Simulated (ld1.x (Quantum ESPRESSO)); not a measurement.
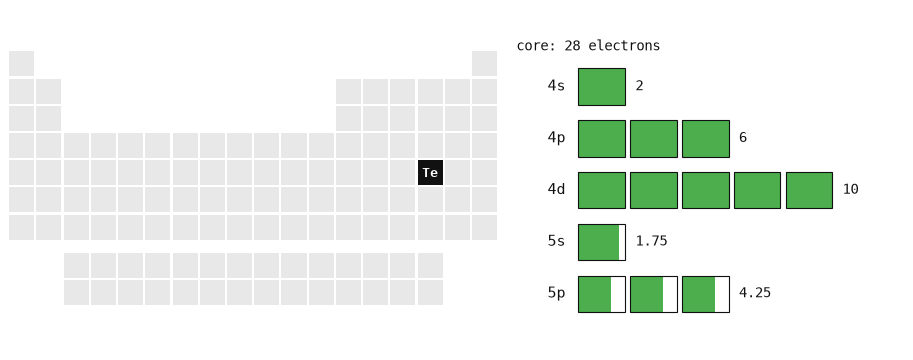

Left, the place of tellurium in the periodic table; right, the valence shells of the reference configuration: a box for each of the 2l + 1 orbitals, shaded by the share of the shell that is filled, with the electron count at the right.

**Pseudopotential generation: Te (part 1 of 2)**

System: tellurium (Te, Z = 52), core [Ar] 3d10, reference valence 4s2 4p6 4d10 5s1.75 5p4.25, valence charge 24.
Method: TM potential, PBE, scalar-relativistic, made with ld1.x (Quantum ESPRESSO) 7.5.

### The input
```
 &input
   title='Te', zed=52., rel=1, dft='PBE', iswitch=3,
   config='[Kr] 4d10 5s1.75 5p4.25',
   nld=3, rlderiv=1.70, eminld=-14.0, emaxld=5.0, deld=0.04
 /
 &inputp
   pseudotype=2, tm=.true., lloc=1,
   nlcc=.false.,
   file_pseudopw='Te.UPF', file_wfcaegen='ae.wfc', file_wfcncgen='nc.wfc', file_beta='beta', file_chi='chi'
 /
3
4S  1  0   2.00   0.00  0.85  0.85  0.0
4D  3  2  10.00   0.00  1.56  1.56  0.0
4P  2  1   6.00   0.00  0.80  0.80  0.0
 &test
   configts(1)='4s2 4p6 4d10 5s1.75 5p4.25'
 /
```

### Input of the test run
```
 &input
   title='Te', zed=52., rel=1, dft='PBE', iswitch=2,
   config='[Kr] 4d10 5s1.75 5p4.25'
 /
 &test
   file_pseudo='Te.UPF', nconf=8,
   configts(1)='4s2 4p6 4d10 5s1.75 5p4.25',
   configts(2)='4s2 4p6 4d10 5s2 5p4',
   configts(3)='4s2 4p6 4d10 5s2 5p3',
   configts(4)='4s2 4p6 4d10 5s2 5p2',
   configts(5)='4s2 4p6 4d10 5s0 5p6',
   configts(6)='4s2 4p6 4d10 5s1 5p5',
   configts(7)='4s2 4p6 4d9 5s2 5p5',
   configts(8)='4s2 4p6 4d10 5s2 5p4.3'
 /
```

Hardware: 1 CPU thread, shared host.

Command:
```bash
ld1.x < Te.in > Te.out
```

### Output
```
     Program LD1 v.7.5
     --------------------------- All-electron run ----------------------------

     Te
     scalar relativistic calculation

     atomic number is 52.00
     dft =PBE   lsd =0 sic =0 latt =0  beta=0.20 tr2=1.0E-14
     Exchange-correlation= PBE
                           (   1   4   3   4   0   0   0)
     mesh =1245 r(mesh) =  99.36066 a.u. xmin = -7.00 dx = 0.01250
     1 Ry =  13.60569312 eV, c = 137.03599908

     n l     nl                  e(Ry)          e(Ha)          e(eV)
     1 0     1S 1( 2.00)     -2324.7377     -1162.3689    -31629.6680
     2 0     2S 1( 2.00)      -356.5199      -178.2599     -4850.7000
     2 1     2P 1( 6.00)      -320.0388      -160.0194     -4354.3492
     3 0     3S 1( 2.00)       -70.9704       -35.4852      -965.6011
     3 1     3P 1( 6.00)       -59.1131       -29.5566      -804.2748
     4 0     4S 1( 2.00)       -12.1087        -6.0543      -164.7466
     4 1     4P 1( 6.00)        -8.4351        -4.2176      -114.7655
     3 2     3D 1(10.00)       -41.1898       -20.5949      -560.4158
     4 2     4D 1(10.00)        -3.0866        -1.5433       -41.9952
     5 0     5S 1( 1.75)        -1.1246        -0.5623       -15.3004
     5 1     5P 1( 4.25)        -0.4479        -0.2240        -6.0941

     final scf error:  4.4E-15 reached in  25 iterations

     Etot =  -13588.801055 Ry,   -6794.400528 Ha, -184885.057064 eV

     Ekin =   14237.944264 Ry,    7118.972132 Ha,  193717.100361 eV
     Encl =  -32870.853685 Ry,  -16435.426842 Ha, -447230.747928 eV
     Eh   =    5395.118680 Ry,    2697.559340 Ha,   73404.329126 eV
     Exc  =    -351.010315 Ry,    -175.505157 Ha,   -4775.738623 eV

     normalization and overlap integrals

     s(1S/1S) =  1.000000  <r> =   0.0278  <r2> =    0.0010  r(max) =   0.0178
     s(2S/2S) =  1.000000  <r> =   0.1198  <r2> =    0.0169  r(max) =   0.1014
     s(2P/2P) =  1.000000  <r> =   0.1048  <r2> =    0.0134  r(max) =   0.0810
     s(3S/3S) =  1.000000  <r> =   0.3221  <r2> =    0.1186  r(max) =   0.2934
     s(3P/3P) =  1.000000  <r> =   0.3202  <r2> =    0.1189  r(max) =   0.2861
     s(4S/4S) =  1.000000  <r> =   0.7646  <r2> =    0.6607  r(max) =   0.7038
     s(4P/4P) =  1.000000  <r> =   0.8210  <r2> =    0.7687  r(max) =   0.7399
     s(3D/3D) =  1.000000  <r> =   0.2968  <r2> =    0.1043  r(max) =   0.2372
     s(4D/4D) =  1.000000  <r> =   0.9713  <r2> =    1.1094  r(max) =   0.8076
     s(5S/5S) =  1.000000  <r> =   2.0807  <r2> =    4.9181  r(max) =   1.7972
     s(5P/5P) =  1.000000  <r> =   2.6578  <r2> =    8.1944  r(max) =   2.1679

     ------------------------ End of All-electron run ------------------------

     --------------------- Generating NC pseudopotential ---------------------

      Generating local pot.: lloc=1, matching radius rcloc =   0.8000

      Wfc   4S  rcut= 0.860  Using Troullier-Martins method

      Wfc   4D  rcut= 1.566  Using Troullier-Martins method

     ------------------- End of pseudopotential generation -------------------

     --------------------------- All-electron run ----------------------------

     Te
     scalar relativistic calculation

     atomic number is 52.00
     dft =PBE   lsd =0 sic =0 latt =0  beta=0.20 tr2=1.0E-14
     Exchange-correlation= PBE
                           (   1   4   3   4   0   0   0)
     mesh =1245 r(mesh) =  99.36066 a.u. xmin = -7.00 dx = 0.01250
     1 Ry =  13.60569312 eV, c = 137.03599908

     n l     nl                  e(Ry)          e(Ha)          e(eV)
     1 0     1S 1( 2.00)     -2324.7377     -1162.3689    -31629.6680
     2 0     2S 1( 2.00)      -356.5199      -178.2599     -4850.7000
     2 1     2P 1( 6.00)      -320.0388      -160.0194     -4354.3492
     3 0     3S 1( 2.00)       -70.9704       -35.4852      -965.6011
     3 1     3P 1( 6.00)       -59.1131       -29.5566      -804.2748
     4 0     4S 1( 2.00)       -12.1087        -6.0543      -164.7466
     4 1     4P 1( 6.00)        -8.4351        -4.2176      -114.7655
     3 2     3D 1(10.00)       -41.1898       -20.5949      -560.4158
     4 2     4D 1(10.00)        -3.0866        -1.5433       -41.9952
     5 0     5S 1( 1.75)        -1.1246        -0.5623       -15.3004
     5 1     5P 1( 4.25)        -0.4479        -0.2240        -6.0941

     final scf error:  4.4E-15 reached in  25 iterations

     Etot =  -13588.801055 Ry,   -6794.400528 Ha, -184885.057064 eV

     Ekin =   14237.944264 Ry,    7118.972132 Ha,  193717.100361 eV
     Encl =  -32870.853685 Ry,  -16435.426842 Ha, -447230.747928 eV
     Eh   =    5395.118680 Ry,    2697.559340 Ha,   73404.329126 eV
     Exc  =    -351.010315 Ry,    -175.505157 Ha,   -4775.738623 eV

     normalization and overlap integrals

     s(1S/1S) =  1.000000  <r> =   0.0278  <r2> =    0.0010  r(max) =   0.0178
     s(2S/2S) =  1.000000  <r> =   0.1198  <r2> =    0.0169  r(max) =   0.1014
     s(2P/2P) =  1.000000  <r> =   0.1048  <r2> =    0.0134  r(max) =   0.0810
     s(3S/3S) =  1.000000  <r> =   0.3221  <r2> =    0.1186  r(max) =   0.2934
     s(3P/3P) =  1.000000  <r> =   0.3202  <r2> =    0.1189  r(max) =   0.2861
     s(4S/4S) =  1.000000  <r> =   0.7646  <r2> =    0.6607  r(max) =   0.7038
     s(4P/4P) =  1.000000  <r> =   0.8210  <r2> =    0.7687  r(max) =   0.7399
     s(3D/3D) =  1.000000  <r> =   0.2968  <r2> =    0.1043  r(max) =   0.2372
     s(4D/4D) =  1.000000  <r> =   0.9713  <r2> =    1.1094  r(max) =   0.8076
     s(5S/5S) =  1.000000  <r> =   2.0807  <r2> =    4.9181  r(max) =   1.7972
     s(5P/5P) =  1.000000  <r> =   2.6578  <r2> =    8.1944  r(max) =   2.1679

     ------------------------ End of All-electron run ------------------------

     Computing logarithmic derivative in   1.69898
     Computing logarithmic derivative in   1.69898
     Computing the partial wave expansion
     R is outside the sphere for l=    0 j= 0.00
       no projector for channel:   1
     R is outside the sphere for l=    2 j= 0.00

     ---------------------- Testing the pseudopotential ----------------------

     Te
     scalar relativistic calculation

     atomic number is 52.00   valence charge is 24.00
     dft =PBE   lsd =0 sic =0 latt =0  beta=0.20 tr2=1.0E-14
     mesh =1245 r(mesh) =  99.36066 xmin = -7.00 dx = 0.01250

     n l     nl             e AE (Ry)        e PS (Ry)    De AE-PS (Ry)
     1 0     4S   1( 2.00)      -12.10866      -12.10894        0.00028
     2 1     4P   1( 6.00)       -8.43511       -8.43537        0.00026
     3 2     4D   1(10.00)       -3.08659       -3.08660        0.00001
     2 0     5S   1( 1.75)       -1.12456       -1.14048        0.01592  !
     3 1     5P   1( 4.25)       -0.44791       -0.45441        0.00650  !

     eps = 2.7E-15  iter = 17

     Etot =  -13588.801055 Ry,   -6794.400528 Ha, -184885.057064 eV
     Etotps =  -532.817909 Ry,    -266.408955 Ha,   -7249.356967 eV

     Ekin =     192.577865 Ry,      96.288933 Ha,    2620.155340 eV
     Encl =   -1109.112169 Ry,    -554.556084 Ha,  -15090.239807 eV
     Ehrt =     435.605162 Ry,     217.802581 Ha,    5926.710151 eV
     Ecxc =     -40.885282 Ry,     -20.442641 Ha,    -556.272605 eV
     Epseu=     -11.003485 Ry,      -5.501743 Ha,    -149.710047 eV

     ---------------------- End of pseudopotential test ----------------------
```

### Output of the test run (extracts)
```
     ---------------------- Testing the pseudopotential ----------------------

     Te
     scalar relativistic calculation

     atomic number is 52.00   valence charge is 24.00
     dft =PBE   lsd =0 sic =0 latt =0  beta=0.20 tr2=1.0E-14
     mesh =1245 r(mesh) =  99.36066 xmin = -7.00 dx = 0.01250

     n l     nl             e AE (Ry)        e PS (Ry)    De AE-PS (Ry)
     1 0     4S   1( 2.00)      -12.10866      -12.10894        0.00028
     2 1     4P   1( 6.00)       -8.43511       -8.43537        0.00026
     3 2     4D   1(10.00)       -3.08659       -3.08660        0.00001
     2 0     5S   1( 1.75)       -1.12456       -1.14048        0.01592  !
     3 1     5P   1( 4.25)       -0.44791       -0.45441        0.00650  !

     eps = 2.7E-15  iter = 17

     Etot =  -13588.801055 Ry,   -6794.400528 Ha, -184885.057064 eV
     Etotps =  -532.817910 Ry,    -266.408955 Ha,   -7249.356967 eV

     Ekin =     192.577865 Ry,      96.288933 Ha,    2620.155340 eV
     Encl =   -1109.112169 Ry,    -554.556084 Ha,  -15090.239807 eV
     Ehrt =     435.605162 Ry,     217.802581 Ha,    5926.710151 eV
     Ecxc =     -40.885282 Ry,     -20.442641 Ha,    -556.272605 eV
     Epseu=     -11.003485 Ry,      -5.501743 Ha,    -149.710047 eV

     ---------------------- End of pseudopotential test ----------------------

     ---------------------- Testing the pseudopotential ----------------------

     Te
     scalar relativistic calculation

     atomic number is 52.00   valence charge is 24.00
     dft =PBE   lsd =0 sic =0 latt =0  beta=0.20 tr2=1.0E-14
     mesh =1245 r(mesh) =  99.36066 xmin = -7.00 dx = 0.01250

     n l     nl             e AE (Ry)        e PS (Ry)    De AE-PS (Ry)
     1 0     4S   1( 2.00)      -12.08227      -12.08220       -0.00007
     2 1     4P   1( 6.00)       -8.40892       -8.40889       -0.00003
     3 2     4D   1(10.00)       -3.06146       -3.06124       -0.00021
     2 0     5S   1( 2.00)       -1.11044       -1.12618        0.01575  !
     3 1     5P   1( 4.00)       -0.43754       -0.44393        0.00639  !

     eps = 7.1E-15  iter = 17

     Etot =  -13588.969734 Ry,   -6794.484867 Ha, -184887.352059 eV
     Etotps =  -532.988949 Ry,    -266.494475 Ha,   -7251.684079 eV
     dEtot_ae =      -0.168679 Ry
     dEtot_ps =      -0.171040 Ry,   Delta E=       0.002361 Ry

     Ekin =     192.447415 Ry,      96.223708 Ha,    2618.380473 eV
     Encl =   -1109.734169 Ry,    -554.867085 Ha,  -15098.702554 eV
     Ehrt =     436.150444 Ry,     218.075222 Ha,    5934.129101 eV
     Ecxc =     -40.911418 Ry,     -20.455709 Ha,    -556.628204 eV
     Epseu=     -10.941221 Ry,      -5.470610 Ha,    -148.862894 eV

     ---------------------- End of pseudopotential test ----------------------

     ---------------------- Testing the pseudopotential ----------------------

     Te
     scalar relativistic calculation

     atomic number is 52.00   valence charge is 24.00
     dft =PBE   lsd =0 sic =0 latt =0  beta=0.20 tr2=1.0E-14
     mesh =1245 r(mesh) =  99.36066 xmin = -7.00 dx = 0.01250

     n l     nl             e AE (Ry)        e PS (Ry)    De AE-PS (Ry)
     1 0     4S   1( 2.00)      -12.74770      -12.75236        0.00466
     2 1     4P   1( 6.00)       -9.07404       -9.07868        0.00464
     3 2     4D   1(10.00)       -3.72467       -3.72895        0.00427
     2 0     5S   1( 2.00)       -1.72300       -1.74299        0.01999  !
     3 1     5P   1( 3.00)       -1.00564       -1.01582        0.01018  !

     eps = 2.0E-15  iter = 17

     Etot =  -13588.254684 Ry,   -6794.127342 Ha, -184877.623306 eV
     Etotps =  -532.265442 Ry,    -266.132721 Ha,   -7241.840259 eV
     dEtot_ae =       0.546371 Ry
     dEtot_ps =       0.552468 Ry,   Delta E=      -0.006097 Ry

     Ekin =     191.965525 Ry,      95.982762 Ha,    2611.824019 eV
     Encl =   -1093.627702 Ry,    -546.813851 Ha,  -14879.562908 eV
     Ehrt =     420.720193 Ry,     210.360096 Ha,    5724.189835 eV
     Ecxc =     -40.383790 Ry,     -20.191895 Ha,    -549.449459 eV
     Epseu=     -10.939667 Ry,      -5.469833 Ha,    -148.841746 eV

     ---------------------- End of pseudopotential test ----------------------

     ---------------------- Testing the pseudopotential ----------------------

     Te
     scalar relativistic calculation

     atomic number is 52.00   valence charge is 24.00
     dft =PBE   lsd =0 sic =0 latt =0  beta=0.20 tr2=1.0E-14
     mesh =1245 r(mesh) =  99.36066 xmin = -7.00 dx = 0.01250

     n l     nl             e AE (Ry)        e PS (Ry)    De AE-PS (Ry)
     1 0     4S   1( 2.00)      -13.51021      -13.51998        0.00978  !
     2 1     4P   1( 6.00)       -9.83581       -9.84543        0.00962  !
     3 2     4D   1(10.00)       -4.48250       -4.49139        0.00889  !
     2 0     5S   1( 2.00)       -2.40445       -2.42891        0.02446  !
     3 1     5P   1( 2.00)       -1.63930       -1.65345        0.01415  !

     eps = 3.5E-15  iter = 17

     Etot =  -13586.937253 Ry,   -6793.468626 Ha, -184859.698745 eV
     Etotps =  -530.935525 Ry,    -265.467763 Ha,   -7223.745826 eV
     dEtot_ae =       1.863802 Ry
     dEtot_ps =       1.882384 Ry,   Delta E=      -0.018582 Ry

     Ekin =     191.163464 Ry,      95.581732 Ha,    2600.911427 eV
     Encl =   -1075.171491 Ry,    -537.585745 Ha,  -14628.453358 eV
     Ehrt =     403.808374 Ry,     201.904187 Ha,    5494.092812 eV
     Ecxc =     -39.781850 Ry,     -19.890925 Ha,    -541.259649 eV
     Epseu=     -10.954022 Ry,      -5.477011 Ha,    -149.037057 eV

     ---------------------- End of pseudopotential test ----------------------

     ---------------------- Testing the pseudopotential ----------------------

     Te
     scalar relativistic calculation

     atomic number is 52.00   valence charge is 24.00
     dft =PBE   lsd =0 sic =0 latt =0  beta=0.20 tr2=1.0E-14
     mesh =1245 r(mesh) =  99.36066 xmin = -7.00 dx = 0.01250

     n l     nl             e AE (Ry)        e PS (Ry)    De AE-PS (Ry)
     1 0     4S   1( 2.00)      -12.28593      -12.28869        0.00276
     2 1     4P   1( 6.00)       -8.61095       -8.61324        0.00229
     3 2     4D   1(10.00)       -3.25492       -3.25644        0.00153
     2 0     5S   1( 0.00)       -1.21726       -1.23436        0.01710  !
     3 1     5P   1( 6.00)       -0.51619       -0.52342        0.00723  !

     eps = 2.8E-15  iter = 19

     Etot =  -13587.595200 Ry,   -6793.797600 Ha, -184868.650577 eV
     Etotps =  -531.595104 Ry,    -265.797552 Ha,   -7232.719852 eV
     dEtot_ae =       1.205855 Ry
     dEtot_ps =       1.222805 Ry,   Delta E=      -0.016951 Ry

     Ekin =     193.543940 Ry,      96.771970 Ha,    2633.299451 eV
     Encl =   -1104.941111 Ry,    -552.470556 Ha,  -15033.489679 eV
     Ehrt =     431.983598 Ry,     215.991799 Ha,    5877.436274 eV
     Ecxc =     -40.720649 Ry,     -20.360324 Ha,    -554.032653 eV
     Epseu=     -11.460882 Ry,      -5.730441 Ha,    -155.933246 eV
```

(Continued in part 2.) Outcome of the run: generated; the pseudo-atom misses its reference levels by up to 0.22 eV (5s, which has no pseudo-wave of its own).

The calculation behind this took 1.3 s on one thread (processor not recorded).
